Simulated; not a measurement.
**C chain started as a zigzag: period, moment and channels by functional**

Wanted: the relaxed geometry and the open channels of the C chain started as a zigzag, by several methods.

Method: DFT PBE, plane waves, PAW; relaxation of a chain's period, in the first sound run; inputs show where later runs differ.

## (1) Starting point

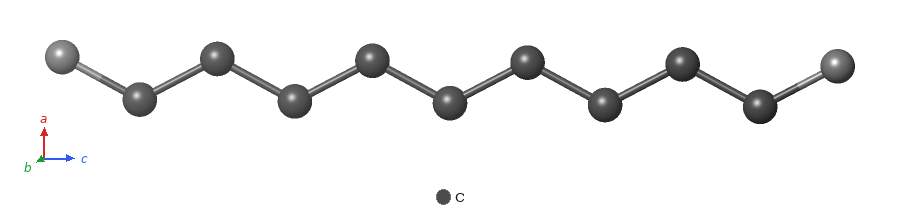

The cell as given, from the side, with the c axis across the page (carbon dark grey). 1×1×4 cells are drawn. Some periodic images of atoms are drawn too.

The cell holds 2 atoms: 2 C. Cell: a = 9.000 Å, b = 7.500 Å, c = 2.550 Å, α = 90.0°, β = 90.0°, γ = 90.0°. Vacuum lies along a and b. The structure's axis is c.

## (2) The relaxed wire, level PBE, cutoff 420 eV

Band widths follow the bond lengths, so the chain is relaxed first. The atoms and the third cell vector are free; the box across stays fixed as vacuum. Moments are seeded so that a magnetic state can form if it lies lower. A Fermi-Dirac smearing is set since the result may be a metal. The pressure printed is a third of the stress's trace over the whole box, vacuum included; only the stress along the axis is relaxed.

Contents of input.yaml:

```yaml
crystal:
  lattice:
    - [9.0, 0.0, 0.0]
    - [0.0, 7.5, 0.0]
    - [0.0, 0.0, 2.5499526482]
  atoms:
    - { symbol: C, position: [0.462337948, 0.5, 0.0], spin: 0.3 }
    - { symbol: C, position: [0.537662052, 0.5, 0.5], spin: 0.3 }
magnetization:
  spin_polarized: true
kpoints:
  mp_grid: { grid: [1, 1, 32] }
scf:
  occupations: { method: fermi_dirac, width: 0.05 }
hamiltonian:
  xc: pbe
relax:
  cell: { fix: [a, b, alpha, beta, gamma] }
  max_steps: 60
```

The run is started by

```bash
dft run input.yaml --threads 4 --pin off --max-ram 8192MiB --backend cpu --events-out ev --progress --plain --runs-dir out
```

Numbers of over 12 decimals in the logs are rounded to 6 here.

The program printed:

```text
Engine: dft, aarch64-unknown-linux-gnu
Pseudopotentials: kind: paw
Pseudopotential: C, paw, valence charge 4, recommended cutoff 420 eV (normal), C.paw
Functional definition: PBE
  parameter kappa = 0.804
  parameter beta = 0.066725
  exchange = pbe_x(kappa = kappa, mu = beta*pi^2/3)
  correlation = pbe_c(beta = beta)
Crystal: 2 atoms, lattice volume = 172.122 Å³
Basis set: ecut = 420 eV, 3375 PW (Γ), exchange–correlation on 128×108×36 points (8 copies of the dense FFT grid, shifted against one another)
Bands: 9, of which v1, the nominal top of the filled ones, is band 4 counted from 1 (3 counted from 0)
Symmetry: 8 space group operations
Space group: Pmma (ITA 51), of the structure as read, at distance tolerance 5.6e-5 Å
Magnetic group: BNS 51.289 (UNI 387), of the structure as read, at distance tolerance 5.6e-5 Å
k-points: 17 of 32
Non-local potential: C, projectors of the file, l = 0: 2, l = 1: 2, l = 2: 1
PAW form: soft (Blöchl's): semilocal exchange-correlation on the pseudo side does not see the compensation charge
PAW one-centre angular grid: C, 110 points (default); XC on 64 Gauss nodes
Initial density: superposition of atomic densities (neutral atoms: chi_scale 0, normalization atom)
Starting moments: Σ|m| = 0.6 μB on 2 of 2 sites
Initial wavefunctions: pseudopotential atomic-orbital guess
Functional: x = pbe(κ = 0.804, μ = 0.219515), c = pbe(β = 0.066725)
SCF iter   1: F=—  HF=-498.680583 eV  |F-HF|=—  |Δ(HF+E_count)|=         —  Δρ=1.90e-2 (↑1.29e-2 ↓1.90e-2)  dr2=1.50e0  dr2_m=5.01e-2  M=0.124 μB ∫|m|=0.126 μB  β_m=0.30  ethr=3.10e-3  ⟨swp⟩=6.2  Hψ=2316  notcnv=0
preconditioner: auto → LDOS  [metal: Δε(μ)=0.089 eV  Ē_g=11.909 eV  σ=0.050 eV  W_gap=0.42  n_scr=14 (ndim 8)  ℏωp=7.1 eV  f_vac=0.708  D(μ)=0.74/eV (n_scr^D=4)]
spin=Collinear: LDOS preconditioning applied to the charge; magnetization (m = ρ↑ − ρ↓) channel mixes plain (no charge-response kernel on spin).
SCF iter   2: F=—  HF=-498.348046 eV  |F-HF|=—  |Δ(HF+E_count)|=   3.33e-1  Δρ=1.28e-2 (↑8.38e-3 ↓1.28e-2)  dr2=6.42e-1  dr2_m=2.74e-2  M=0.103 μB ∫|m|=0.105 μB  β_m=0.30  ethr=3.10e-3  ⟨swp⟩=3.1  Hψ=846  notcnv=0  defer=22
preconditioner: auto → none  [insulator: Δε(μ)=0.124 eV  Ē_g=11.979 eV  σ=0.050 eV  W_gap=0.54  n_scr=14 (ndim 8)  ℏωp=7.3 eV  f_vac=0.722  D(μ)=0.58/eV (n_scr^D=2)  ε∞_Penn≈1.4]
SCF iter   3: F=—  HF=-498.106481 eV  |F-HF|=—  |Δ(HF+E_count)|=   2.42e-1  Δρ=3.66e-3 (↑3.66e-3 ↓3.60e-3)  dr2=1.39e-2  dr2_m=1.41e-2  M=0.096 μB ∫|m|=0.097 μB  β_m=0.30  ethr=3.10e-3  ⟨swp⟩=2.3  Hψ=597  notcnv=0  defer=22
SCF iter   4: F=—  HF=-498.120159 eV  |F-HF|=—  |Δ(HF+E_count)|=   1.37e-2  Δρ=2.65e-3 (↑2.38e-3 ↓2.65e-3)  dr2=1.74e-3  dr2_m=9.26e-3  M=0.067 μB ∫|m|=0.068 μB  β_m=0.30  ethr=1.74e-4  ⟨swp⟩=2.9  Hψ=743  notcnv=0  defer=21
SCF iter   5: F=—  HF=-498.125339 eV  |F-HF|=—  |Δ(HF+E_count)|=   5.18e-3  Δρ=1.96e-3 (↑1.96e-3 ↓1.88e-3)  dr2=4.39e-4  dr2_m=5.65e-3  M=0.051 μB ∫|m|=0.052 μB  β_m=0.30  ethr=2.17e-5  ⟨swp⟩=2.6  Hψ=498  notcnv=0  defer=21
SCF iter   6: F=—  HF=-498.128194 eV  |F-HF|=—  |Δ(HF+E_count)|=   2.85e-3  Δρ=1.44e-3 (↑1.39e-3 ↓1.44e-3)  dr2=6.71e-5  dr2_m=3.13e-3  M=0.045 μB ∫|m|=0.046 μB  β_m=0.30  ethr=5.48e-6  ⟨swp⟩=2.3  Hψ=566  notcnv=0  defer=21
SCF iter   7: F=—  HF=-498.129577 eV  |F-HF|=—  |Δ(HF+E_count)|=   1.38e-3  Δρ=1.13e-3 (↑1.13e-3 ↓1.12e-3)  dr2=2.25e-5  dr2_m=2.00e-3  M=0.034 μB ∫|m|=0.035 μB  β_m=0.30  ethr=8.39e-7  ⟨swp⟩=2.7  Hψ=452  notcnv=0  defer=21
Mixer restart at iter 7: flushing history
spin-set hold released at iteration 7 (site moments contracting): the magnetisation degrees of freedom join the quasi-Newton model from the next iteration; the mixer history was flushed
SCF iter   8: F=—  HF=-498.130456 eV  |F-HF|=—  |Δ(HF+E_count)|=   8.80e-4  Δρ=8.92e-4 (↑8.92e-4 ↓8.80e-4)  dr2=2.63e-5  dr2_m=1.23e-3  M=0.027 μB ∫|m|=0.028 μB  β_m=0.59  ethr=2.81e-7  ⟨swp⟩=2.4  Hψ=382  notcnv=0  defer=21
SCF iter   9: F=—  HF=-498.131867 eV  |F-HF|=—  |Δ(HF+E_count)|=   1.41e-3  Δρ=1.34e-4 (↑1.11e-4 ↓1.34e-4)  dr2=6.41e-6  dr2_m=2.22e-5  M=0.004 μB ∫|m|=0.005 μB  β_m=0.65  ethr=2.81e-7  ⟨swp⟩=2.6  Hψ=473  notcnv=0  defer=21
SCF iter  10: F=—  HF=-498.131889 eV  |F-HF|=—  |Δ(HF+E_count)|=   2.23e-5  Δρ=4.90e-5 (↑4.59e-5 ↓4.90e-5)  dr2=5.71e-7  dr2_m=3.37e-6  M=0.001 μB ∫|m|=0.001 μB  β_m=0.83  ethr=8.02e-8  ⟨swp⟩=2.0  Hψ=430  notcnv=0  defer=21
SCF iter  11: F=—  HF=-498.131894 eV  |F-HF|=—  |Δ(HF+E_count)|=   4.79e-6  Δρ=8.04e-6 (↑8.04e-6 ↓5.37e-6)  dr2=1.84e-7  dr2_m=2.03e-8  M=0.000 μB ∫|m|=0.000 μB  β_m=0.82  ethr=7.13e-9  ⟨swp⟩=2.6  Hψ=454  notcnv=0  defer=21
SCF iter  12: F=—  HF=-498.131894 eV  |F-HF|=—  |Δ(HF+E_count)|=   3.65e-8  Δρ=2.22e-6 (↑2.22e-6 ↓1.22e-6)  dr2=1.24e-8  dr2_m=2.08e-9  M=0.000 μB ∫|m|=0.000 μB  β_m=0.82  ethr=1.25e-9  ⟨swp⟩=4.0  Hψ=837  notcnv=0
SCF iter  13: F=—  HF=-498.131894 eV  |F-HF|=—  |Δ(HF+E_count)|=   1.34e-9  Δρ=4.49e-7 (↑2.56e-7 ↓4.49e-7)  dr2=3.63e-10  dr2_m=1.45e-10  M=0.000 μB ∫|m|=0.000 μB  β_m=0.80  ethr=1.55e-10  ⟨swp⟩=3.4  Hψ=738  notcnv=0
SCF iter  14: F=—  HF=-498.131894 eV  |F-HF|=—  |Δ(HF+E_count)|=  6.57e-11  Δρ=1.28e-7 (↑1.28e-7 ↓1.24e-7)  dr2=4.31e-13  dr2_m=2.48e-11  M=0.000 μB ∫|m|=0.000 μB  β_m=0.90  ethr=4.53e-12  ⟨swp⟩=2.4  Hψ=601  notcnv=0
SCF iter  15: F=-498.131894 eV  HF=-498.131894 eV  |F-HF|=6.25e-13  |Δ(HF+E_count)|=  4.45e-11  Δρ=1.19e-8 (↑1.12e-8 ↓1.19e-8)  dr2=3.72e-14  dr2_m=1.97e-13  M=-0.000 μB ∫|m|=0.000 μB  ethr=1.00e-12  ⟨swp⟩=2.0  Hψ=578  notcnv=0
WARN: the starting moments were not kept: the SCF closed with an absolute magnetisation of 4.6e-7 μB, where they sum to 0.6 μB in size (2 sites). That is at most 0.1 of that sum. Measured as dr2_m measures the in/out step, that magnetisation stands 5.2e-14 eV from none, at or under the dr2_threshold of 1.0e-7 eV: it is no larger than a step whose dr2_m would equal this threshold. The system may hold no moment; this S [...]
SCF 1 converged in 15 iterations: F = -498.131894 eV  dr2 = 3.72e-14
  greatest PAW one-centre occupation: 0.690 electrons in one spin orbital (limit 2), on the C atom at site 1 (counted from 0), in its partial waves of l = 0
relax step   1: F+E_penalty+E_count = -498.13189364 eV  Δ(F+E_penalty+E_count) = +0.000e0 eV  max|allowed force component| = 6.607e0 eV/Å  Δτ_max = 0.0000 Å  P = -3.280 GPa  Ω = 172.122 Å³  fix = [a, b, alpha, beta, gamma]  reactions: a -4.169, b +0.017 GPa  (15 SCF iters, dr2 threshold 1.00e-7 eV, accepted)
Crystal: 2 atoms, lattice volume = 172.979 Å³
[...]
iter 8 did not close the SCF: its close was put off for a magnetic moment that had not settled (scf_convergence_deferred on its scf_iter line)
SCF iter   8: F=-499.547210 eV  HF=-499.547210 eV  |F-HF|=3.14e-10  |Δ(HF+E_count)|=   6.26e-9  Δρ=5.28e-7 (↑5.28e-7 ↓3.45e-7)  dr2=6.38e-10  dr2_m=5.73e-11  M=-0.000 μB ∫|m|=0.000 μB  β_m=0.91  ethr=2.40e-10  ⟨swp⟩=1.9  Hψ=905  notcnv=0
SCF iter   9: F=-499.547210 eV  HF=-499.547210 eV  |F-HF|=2.27e-13  |Δ(HF+E_count)|=  1.70e-10  Δρ=3.10e-8 (↑2.73e-8 ↓3.10e-8)  dr2=1.35e-12  dr2_m=6.70e-13  M=-0.000 μB ∫|m|=0.000 μB  ethr=7.97e-12  ⟨swp⟩=1.0  Hψ=865  notcnv=0
the starting moments were not kept: the SCF closed with an absolute magnetisation of 3.4e-7 μB, where they sum to 0.6 μB in size (2 sites). That is at most 0.1 of that sum. Measured as dr2_m measures the in/out step, that magnetisation stands 5.2e-14 eV from none, at or under the dr2_threshold of 2.0e-7 eV: it is no larger than a step whose dr2_m would equal this threshold.
SCF 3 converged in 9 iterations: F = -499.547210 eV  dr2 = 1.35e-12
  greatest PAW one-centre occupation: 0.728 electrons in one spin orbital (limit 2), on the C atom at site 1 (counted from 0), in its partial waves of l = 0
relax step   3: F+E_penalty+E_count = -499.54720956 eV  Δ(F+E_penalty+E_count) = -5.835e-1 eV  max|allowed force component| = 4.152e-1 eV/Å  Δτ_max = 0.1401 Å  P = +3.473 GPa  Ω = 164.541 Å³  energy of the carried Pulay correction = +2.522e-3 eV  fix = [a, b, alpha, beta, gamma]  reactions: a -0.102, b +0.014 GPa  (9 SCF iters, dr2 threshold 2.00e-7 eV, accepted)
[...]
relax step   4: F+E_penalty+E_count = -499.88204109 eV  Δ(F+E_penalty+E_count) = -3.348e-1 eV  max|allowed force component| = 6.051e-1 eV/Å  Δτ_max = 0.0613 Å  P = -0.115 GPa  Ω = 173.001 Å³  energy of the carried Pulay correction = -2.853e-4 eV  fix = [a, b, alpha, beta, gamma]  reactions: a -0.086, b +0.003 GPa  (9 SCF iters, dr2 threshold 2.00e-7 eV, accepted)
[...]
relax step   5: F+E_penalty+E_count = -499.91715999 eV  Δ(F+E_penalty+E_count) = -3.512e-2 eV  max|allowed force component| = 2.473e-3 eV/Å  Δτ_max = 0.0585 Å  P = +0.052 GPa  Ω = 173.016 Å³  energy of the carried Pulay correction = -2.902e-4 eV  fix = [a, b, alpha, beta, gamma]  reactions: a -0.022, b +0.002 GPa  (8 SCF iters, dr2 threshold 2.00e-7 eV, accepted)
[...]
relax step   6: F+E_penalty+E_count = -499.91715205 eV  Δ(F+E_penalty+E_count) = +7.937e-6 eV  max|allowed force component| = 3.943e-5 eV/Å  Δτ_max = 0.0002 Å  P = -0.036 GPa  Ω = 173.212 Å³  energy of the carried Pulay correction = -3.536e-4 eV  fix = [a, b, alpha, beta, gamma]  reactions: a -0.022, b +0.002 GPa  (7 SCF iters, dr2 threshold 7.81e-8 eV, accepted)
[...]
relax step   7: F+E_penalty+E_count = -499.91719043 eV  Δ(F+E_penalty+E_count) = -3.838e-5 eV  max|allowed force component| = 1.958e-5 eV/Å  Δτ_max = 0.0000 Å  P = -0.007 GPa  Ω = 173.148 Å³  energy of the carried Pulay correction = -3.328e-4 eV  fix = [a, b, alpha, beta, gamma]  reactions: a -0.022, b +0.002 GPa  (6 SCF iters, dr2 threshold 1.88e-8 eV, accepted)
Initial wavefunctions: pseudopotential atomic-orbital guess (no wavefunctions were taken with the density)
iter 1 solved again at ethr=1.01e-7 eV; its pass at ethr=3.10e-3 eV (dr2=8.05e-6 eV) is discarded
SCF iter   1: F=—  HF=-499.917510 eV  |F-HF|=—  |Δ(HF+E_count)|=         —  Δρ=6.30e-6 (↑6.29e-6 ↓6.30e-6)  dr2=2.83e-8  dr2_m=2.74e-12  M=0.000 μB ∫|m|=0.000 μB  β_m=0.30  ethr=1.01e-7  ⟨swp⟩=3.5  Hψ=3156  notcnv=0
preconditioner: auto → LDOS  [metal: Δε(μ)=0.000 eV  Ē_g=14.658 eV  σ=0.050 eV  W_gap=0.00  n_scr=14 (ndim 8)  ℏωp=8.0 eV  f_vac=0.769  D(μ)=1.25/eV (n_scr^D=8)]
spin=Collinear: LDOS preconditioning applied to the charge; magnetization (m = ρ↑ − ρ↓) channel mixes plain (no charge-response kernel on spin).
SCF iter   2: F=—  HF=-499.917512 eV  |F-HF|=—  |Δ(HF+E_count)|=   1.98e-6  Δρ=4.42e-6 (↑4.42e-6 ↓4.42e-6)  dr2=1.37e-8  dr2_m=2.36e-12  M=0.000 μB ∫|m|=0.000 μB  β_m=0.64  ethr=3.54e-10  ⟨swp⟩=2.2  Hψ=412  notcnv=0
SCF iter   3: F=—  HF=-499.917514 eV  |F-HF|=—  |Δ(HF+E_count)|=   2.60e-6  Δρ=1.46e-7 (↑1.46e-7 ↓1.35e-7)  dr2=3.60e-11  dr2_m=5.90e-13  M=0.000 μB ∫|m|=0.000 μB  β_m=0.71  ethr=1.71e-10  ⟨swp⟩=2.9  Hψ=442  notcnv=0
SCF iter   4: F=-499.917514 eV  HF=-499.917514 eV  |F-HF|=3.04e-10  |Δ(HF+E_count)|=   1.15e-8  Δρ=3.81e-8 (↑3.81e-8 ↓3.13e-8)  dr2=1.28e-12  dr2_m=2.94e-13  M=0.000 μB ∫|m|=0.000 μB  ethr=1.00e-12  ⟨swp⟩=6.4  Hψ=1105  notcnv=0
the starting moments were not kept: the SCF closed with an absolute magnetisation of 1.6e-6 μB, where they sum to 0.6 μB in size (2 sites). That is at most 0.1 of that sum. Measured as dr2_m measures the in/out step, that magnetisation stands 7.2e-13 eV from none, at or under the dr2_threshold of 2.0e-11 eV: it is no larger than a step whose dr2_m would equal this threshold.
SCF 8 converged in 4 iterations: F = -499.917514 eV  dr2 = 1.28e-12
relax step   8: F+E_penalty+E_count = -499.91751446 eV  Δ(F+E_penalty+E_count) = -3.240e-4 eV  max|allowed force component| = 1.951e-5 eV/Å  Δτ_max = 0.0000 Å  P = +0.007 GPa  Ω = 173.148 Å³  fix = [a, b, alpha, beta, gamma]  reactions: a +0.001, b +0.020 GPa  stress off target by 3.90e-4 GPa on what of the cell is left free  SCF on the basis re-selected at this cell (its energy is not comparable with the rows above)  (4 SCF iters)
basis re-selected at this cell: Δ(F+E_penalty+E_count) = -3.240e-4 eV, ΔP = +0.014 GPa vs the last step (what re-selecting the basis moved, of the pressure what is left beyond the Pulay correction that the steps carried, after the strain that the cell walked since its last selection, with what the two solves' SCF thresholds leave and, on support functions, any second-order correction that the steps lacked; it is no m [...]
SCF converged after 4 iterations
Magnetization: 0.0000 μB (4.0000 up, 4.0000 down)
Absolute magnetization: 0.0000 μB (∫|ρ↑−ρ↓|, with the PAW one-centre terms)
Spin contamination: 0.0000 ħ² per cell (⟨S²⟩ above its minimum at these occupations)
Per-site moments (μB) at R_I (Å): [(2.415296385238192e-7, 0.529062), (2.4152963851971303e-7, 0.529062)]
Free energy (F): -499.917514 eV
Harris-Foulkes:  -499.917514 eV  (|F-HF|=3.04e-10)
Internal energy: -499.908849 eV  (E = F + TS)
E sigma→0 (E₀):  -499.913182 eV
Entropy (-TS):   -0.008665 eV (-4.333 meV/atom)
Fermi energy:    -4.040837 eV
--- Per-component energies (eV) ---
  E_band       = -98.394229
  E_kinetic    = 176.886938
  E_local      = -995.992995  (includes V_loc(G=0)·N_el)
  E_nonlocal   = 55.824118
  E_hartree    = 396.876346
  E_xc         = -93.315487
  E_vxc        = -115.096667  (∫ρ·V_xc dr)
  E_paw        = -198.843099  (= ΣΔE_a)
  E_vpaw       = -13.768333  (= ΣTr[D̂ρ^β])
  E_aug_tail   = 0.000017  (compensation charges beyond the density's cutoff)
  E_ewald      = 158.655314
  E_smearing   = -0.008665  (= −TS)
  E_closure    = -0.000000  (closes the sum)
  Σ components = -499.917514   (vs F -499.917514, Δ=0.00e0)
--- Forces (eV/Å), atoms counted from 1 ---
  atom   1  C      0.00001951     0.00000000     0.00000000
  atom   2  C     -0.00001951     0.00000000     0.00000000
  max |Σ_I F_I| component: 0.00e0 eV/Å
--- Stress (GPa, compression-positive) ---
        0.000579       0.000000       0.000000
        0.000000       0.019772       0.000000
        0.000000       0.000000       0.000390
  P = ⅓ Tr σ = 0.0069 GPa (0.069 kbar)
--- Relaxed structure (7 steps of the walk, 7 accepted, 1 SCFs on fresh bases) ---
  F+E_penalty+E_count = -499.91751446 eV   max|allowed force component| = 1.951e-5 eV/Å   (the final SCF, on the basis selected at the relaxed cell)
  cell:  # Å, volume = 173.1477 Å³
    - [9.0, 0.0, 0.0]
    - [0.0, 7.5, 0.0]
    - [0.0, 0.0, 2.565151]
  atoms:
    - { symbol: C, position: [0.500000, 0.5, 0.0] }
    - { symbol: C, position: [0.500000, 0.5, 0.500000] }
```

Elapsed: 8.7 s, on 4 threads of Arm Neoverse V2, shared host; peak memory 0.39 GiB.

Step by step:

```csv
step,energy less that of the first step (eV),largest force component (eV/Å),pressure (GPa),volume (Å³)
1,0.0000,6.6073,-3.28,172.12
2,-0.8318,4.3963,-2.46,172.98
3,-1.4153,0.4152,3.47,164.54
4,-1.7501,0.6051,-0.12,173.00
5,-1.7853,0.0025,0.05,173.02
6,-1.7853,0.0000,-0.04,173.21
7,-1.7853,0.0000,-0.01,173.15
8*,-1.7856,0.0000,0.01,173.15
```

Relaxation steps marked * repeat the geometry before them on a plane-wave basis chosen anew for their cell, so energy and pressure can jump there.

The run keeps the 8 symmetry operations that it works with, so distortions that break them were not tested.

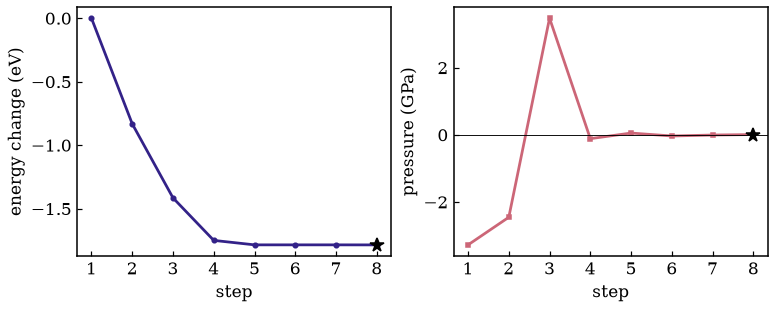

Energy and pressure along the relaxation. Stars mark steps on a basis chosen anew.

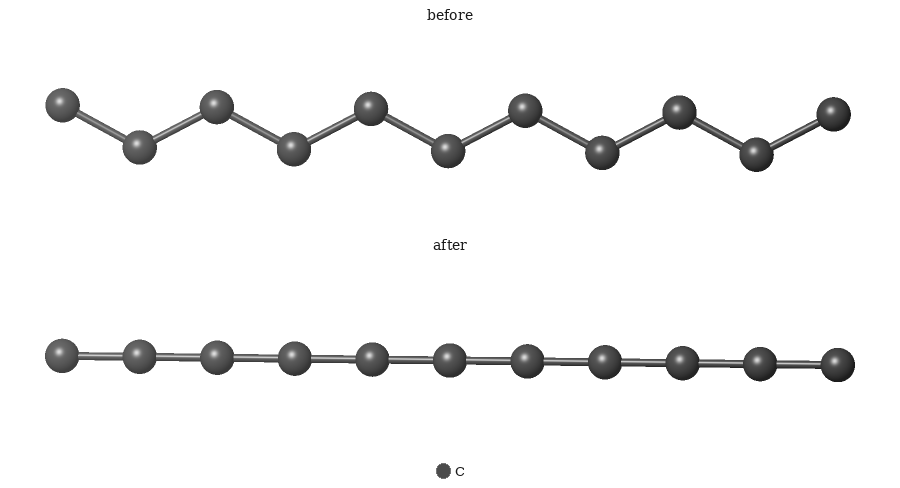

The structure before and after the relaxation, drawn at the same scale.

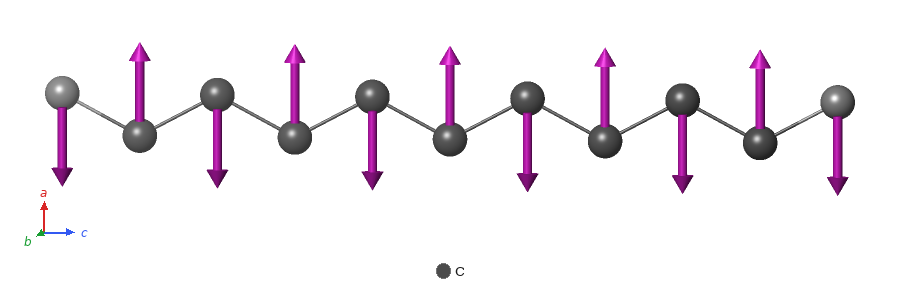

Displacements in the relaxation, exaggerated, measured against the changing cell; the longest in the cell stands for 0.34 Å. 1×1×4 cells are drawn. Some periodic images of atoms are drawn too.

```csv
cell as run,before,after,change
c (Å),2.550,2.565,+0.6 %
```

The atoms that moved most (Å, along periodic axes as changes of fractional coordinates times the final cell, across vacuum about the mean position):

```csv
atom,dx,dy,dz,length
C1,0.339,0.000,0.000,0.339
C2,-0.339,0.000,0.000,0.339
```

The relaxed structure:

```xyz
2
Lattice="9.0000 0.0000 0.0000 0.0000 7.5000 0.0000 0.0000 0.0000 2.5652" Properties=species:S:1:pos:R:3
C     4.5000    3.7500    0.0000
C     4.5000    3.7500    1.2826
```

Numbers from this step:

* energy at zero smearing: -499.9132 eV
* cell length along the wire: 2.565 Å

The cell's length comes to 2.565 Å with no moment. The two atoms stand evenly on a line, so the true period is half of it.

(Continued in part 2 of 3.)

[Logs are printed without paths, hosts, clocks, repeated set-up lines and the standing remarks that a program may print on its own settings, such as how far it seeks lower states.]

[Hosts, paths, dates, database ids (printed as entryN), source tags and the programs' standing remarks are cut or masked in the printed files.]
